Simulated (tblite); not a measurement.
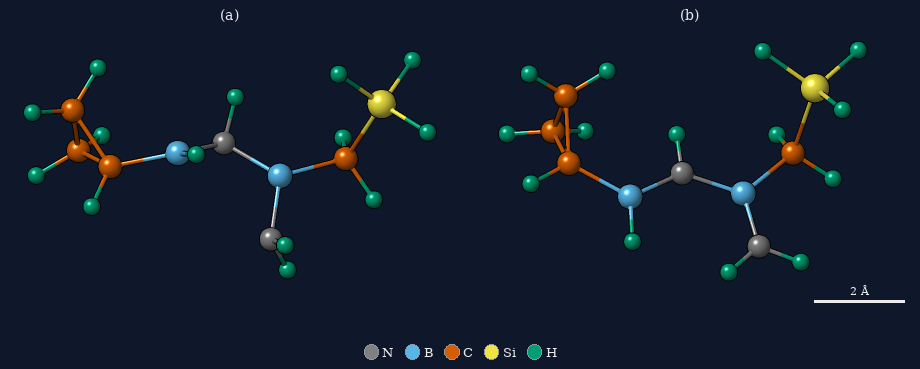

The structure of C4H14B2N2Si before (left) and after (right) a relaxation, at one scale.

The picture is a ball-and-stick view, seen face on.

The calculation used GFN2-xTB geometry optimisation, gas phase in tblite. 

**Summarise the run.**

An H atom moves most after the best rigid fit: 2.08 Å. Largest moves by element: H 2.08 Å, B 0.99 Å, N 0.85 Å, C 0.82 Å, Si 0.73 Å. Some distances before and after: B–N 1.524 → 1.392 Å, B–N 1.507 → 1.397 Å, B–N 1.517 → 1.443 Å, H–N 1.060 → 1.011 Å. Bond angles that change, for instance: B–N–B 106.5° → 131.8°, B–N–H 110.5° → 123.8°, B–C–C 112.6° → 121.3°. Groups turn about B–C by about 55°, C–Si by about 40°. After 201 geometry steps the energy has fallen by 61.4 kcal/mol. Cost: 3.2 s on 1 thread of Arm Neoverse N1 (shared host).
